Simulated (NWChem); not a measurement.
# Polarizability calculation, with input and output: GeSe

System: GeSe (Germanium monoselenide), SMILES [Ge-]#[Se+].
Method: HF/aug-cc-pVDZ, RHF (NWChem 7.3.0).

The run did not end well.

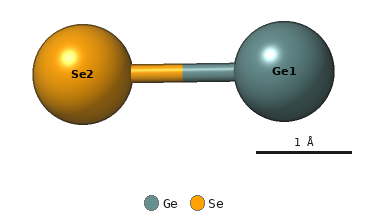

Fig. 1: The structure as given in the input (ball-and-stick view, seen on its broad side; atoms are numbered from 1 in the order of the input). Sticks mark near contacts.

What the run reported

- outcome: stopped at the time limit
- basis functions: 72
- hardware: 1 thread of AMD EPYC (Zen 5), 16 GiB of memory available, shared host
- wall time: 5.3 min
- peak memory: 0.1 GiB

What went wrong

The run was cut off by its time limit, so the output is incomplete.

Input
```
start mol
title "Germanium monoselenide"
memory stack 880 mb heap 220 mb global 1100 mb
geometry units angstrom noautosym nocenter noautoz
 Ge     0.000000     0.000000     0.000000
 Se     0.000000     0.000000     2.134629
end
basis "ao basis" spherical bse
 Ge library aug-cc-pVDZ
 Se library aug-cc-pVDZ
end
scf
 thresh 1e-08
 maxiter 80
 noprint "final vectors analysis"
end
property
 response 1 0
end
task scf property
```

Run as:
```bash
nwchem mol.nw > mol.out
```

The program's output
```
Northwest Computational Chemistry Package (NWChem) 7.3.0
             --------------------------------------------------------

           Job information
           ---------------

    nwchem branch   = 7.3.0
    use scalapack   = T
    input           = mol.nw
    prefix          = mol.
    data base       = ./mol.db
    status          = startup
    nproc           =        1

           Memory information
           ------------------

    heap     =     28835840 doubles =      220.0 Mbytes
    stack    =    115343357 doubles =      880.0 Mbytes
    global   =    144179200 doubles =     1100.0 Mbytes (distinct from heap & stack)
    total    =    288358397 doubles =     2200.0 Mbytes
    verify   = yes
    hardfail = no

           Directory information
           ---------------------

  0 permanent = .
  0 scratch   = .

                                NWChem Input Module
                                -------------------

                              Germanium monoselenide
                              ----------------------

 Scaling coordinates for geometry "geometry" by  1.889725989
 (inverse scale =  0.529177249)

                             Geometry "geometry" -> ""
                             -------------------------

 Output coordinates in angstroms (scale by  1.889725989 to convert to a.u.)

  No.       Tag          Charge          X              Y              Z
 ---- ---------------- ---------- -------------- -------------- --------------
    1 Ge                  32.0000     0.00000000     0.00000000     0.00000000
    2 Se                  34.0000     0.00000000     0.00000000     2.13462900

      Atomic Mass
      -----------

      Ge                73.921900
      Se                78.918300

 Effective nuclear repulsion energy (a.u.)     269.7165863069

            Nuclear Dipole moment (a.u.)
            ----------------------------
        X                 Y               Z
 ---------------- ---------------- ----------------
     0.0000000000     0.0000000000   137.1513725074

            XYZ format geometry
            -------------------
     2
 geometry
 Ge                    0.00000000     0.00000000     0.00000000
 Se                    0.00000000     0.00000000     2.13462900

 ==============================================================================
                                internuclear distances
 ------------------------------------------------------------------------------
       center one      |      center two      | atomic units |  angstroms
 ------------------------------------------------------------------------------
    2 Se               |   1 Ge               |     4.03386  |     2.13463
 ------------------------------------------------------------------------------
                         number of included internuclear distances:          1
 ==============================================================================

                      Basis "ao basis" -> "" (spherical)
                      -----
  [basis functions not shown]

 Summary of "ao basis" -> "" (spherical)
 ------------------------------------------------------------------------------
       Tag                 Description            Shells   Functions and Types
 ---------------- ------------------------------  ------  ---------------------
 Ge                       aug-cc-pVDZ               14       36   6s5p3d
 Se                       aug-cc-pVDZ               14       36   6s5p3d

                              NWChem Property Module
                              ----------------------

                              Germanium monoselenide

                                 NWChem SCF Module
                                 -----------------

                              Germanium monoselenide

  ao basis        = "ao basis"
  functions       =    72
  atoms           =     2
  closed shells   =    33
  open shells     =     0
  charge          =   0.00
  wavefunction    = RHF
  input vectors   = atomic
  output vectors  = ./mol.movecs
  use symmetry    = F
  symmetry adapt  = F

 Summary of "ao basis" -> "ao basis" (spherical)
 ------------------------------------------------------------------------------
       Tag                 Description            Shells   Functions and Types
 ---------------- ------------------------------  ------  ---------------------
 Ge                       aug-cc-pVDZ               14       36   6s5p3d
 Se                       aug-cc-pVDZ               14       36   6s5p3d

 Forming initial guess at       0.1s

      Superposition of Atomic Density Guess
      -------------------------------------

 Sum of atomic energies:       -4475.05960163

      Non-variational initial energy
      ------------------------------

 Total energy =   -4475.273687
 1-e energy   =   -6774.865802
 2-e energy   =    2029.875528
 HOMO         =      -0.275196
 LUMO         =      -0.046801

 Starting SCF solution at       5.4s

 ----------------------------------------------
         Quadratically convergent ROHF

 Convergence threshold     :          1.000E-08
 Maximum no. of iterations :           80
 Final Fock-matrix accuracy:          1.000E-10
 ----------------------------------------------

              iter       energy          gnorm     gmax       time
             ----- ------------------- --------- --------- --------
                 1    -4475.1463251264  6.12D-01  1.97D-01     11.7
                 2    -4475.1903229750  1.37D-01  5.05D-02     24.1
                 3    -4475.1933269155  9.67D-03  3.06D-03     40.0
                 4    -4475.1933398219  2.17D-05  4.77D-06     71.7
                 5    -4475.1933398220  5.04D-10  1.18D-10    122.4

       Final RHF  results
       ------------------

         Total SCF energy =  -4475.193339821983
      One-electron energy =  -6776.174559274888
      Two-electron energy =   2031.264633146023
 Nuclear repulsion energy =    269.716586306881

        Time for solution =    117.0s

             Final eigenvalues
             -----------------

              1
    1 -460.8694
    2 -405.3421
    3  -60.6676
    4  -54.2695
    5  -54.2695
    6  -54.2694
    7  -52.2427
    8  -46.3308
    9  -46.3308
   10  -46.3292
   11   -8.9082
   12   -7.2578
   13   -6.6402
   14   -6.6381
   15   -6.6381
   16   -5.2301
   17   -5.2301
   18   -5.2254
   19   -2.6218
   20   -2.6203
   21   -2.6203
   22   -2.6189
   23   -2.6189
   24   -1.6979
   25   -1.6979
   26   -1.6920
   27   -1.6916
   28   -1.6916
   29   -0.8942
   30   -0.5824
   31   -0.3714
   32   -0.3572
   33   -0.3572
   34    0.0055
   35    0.0055
   36    0.0481
   37    0.0669
   38    0.0762
   39    0.0762
   40    0.1089
   41    0.1375
   42    0.1375
   43    0.1684

 center of mass
 --------------
 x =   0.00000000 y =   0.00000000 z =   2.08286616

 moments of inertia (a.u.)
 ------------------
         621.091702166948           0.000000000000           0.000000000000
           0.000000000000         621.091702166948           0.000000000000
           0.000000000000           0.000000000000           0.000000000000

  Mulliken analysis of the total density
  --------------------------------------

    Atom       Charge   Shell Charges
 -----------   ------   -------------------------------------------------------
    1 Ge  32    31.54   2.00  2.00  2.01  1.06  0.75  0.01  6.00  6.00  0.94  0.67 -0.00  9.96  0.14  0.01
    2 Se  34    34.46   2.00  2.00  2.02  0.98  0.90  0.04  6.00  6.00  2.09  2.26  0.10  9.97  0.06  0.03

       Multipole analysis of the density wrt the origin
       ------------------------------------------------

     L   x y z        total         open         nuclear
     -   - - -        -----         ----         -------
     0   0 0 0     -0.000000      0.000000     66.000000

     1   1 0 0      0.000000      0.000000      0.000000
     1   0 1 0     -0.000000      0.000000      0.000000
     1   0 0 1     -0.975557      0.000000    137.151373

     2   2 0 0    -26.626084      0.000000      0.000000
     2   1 1 0      0.000000      0.000000      0.000000
     2   1 0 1      0.000000      0.000000      0.000000
     2   0 2 0    -26.626084      0.000000      0.000000
     2   0 1 1     -0.000000      0.000000      0.000000
     2   0 0 2    -30.763871      0.000000    553.249970

 *** CALLING NEW AORESP DRIVER FOR CLOSED AND OPEN SHELLS ***
 Entering AOResponse driver routine

          ****************
          *** RESPONSE ***
          ****************

          -----------------------------------------------
          Solving response equations for perturbing field
          -----------------------------------------------

 number of frequencies:     1
 frequency in a.u.:  0.0000000E+00
 Perturbing field: electric
 Using El. Dipole Length Gauge

 Setting up CPKS with frequency omega =      0.00000000 a.u.

 STATIC response

                                NWChem CPHF Module
                                ------------------

  scftype          =     RHF
  nclosed          =       33
  nopen            =        0
  variables        =     1287
  # of vectors     =        3
  tolerance        = 0.10D-03
  level shift      = 0.00D+00
  max iterations   =       50
  max subspace     =       30

 SCF residual:    5.0358897275663417E-010

Iterative solution of linear equations
  No. of variables     1287
  No. of equations        3
  Maximum subspace       30
        Iterations       50
       Convergence  1.0D-04
        Start time    128.8

   iter   nsub   residual    time
   ----  ------  --------  ---------
     1      3    2.36D+00     158.4
     2      6    1.03D+00     188.7
     3      9    1.26D-01     219.5
     4     12    3.02D-02     251.0
     5     15    8.96D-03     283.4
     6     18    1.47D-03     313.0
```
